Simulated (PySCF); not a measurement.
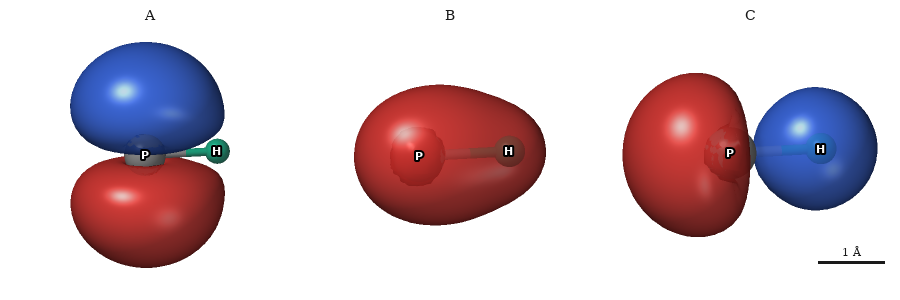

Figure 1: PH (triplet). Three frontier β-spin orbitals, each drawn at the value that holds 80 % of its norm (red and blue are the two phases), in no order; of a degenerate pair one member is drawn.

All numbers below come from PBE0/def2-TZVP, non-relativistic Hamiltonian with scalar-relativistic core potentials where named, at a bond length of 1.429 Å (PySCF).

Label each orbital by symmetry, say whether it is occupied, and order them by energy.

Orbital B: σ, occupied in this spin, −15.44 eV; mainly on P (80 %).
Orbital C: σ, occupied in this spin, −9.07 eV; mainly on P (75 %).
Orbital A: π, empty in this spin, −2.81 eV; mainly on P (100 %).
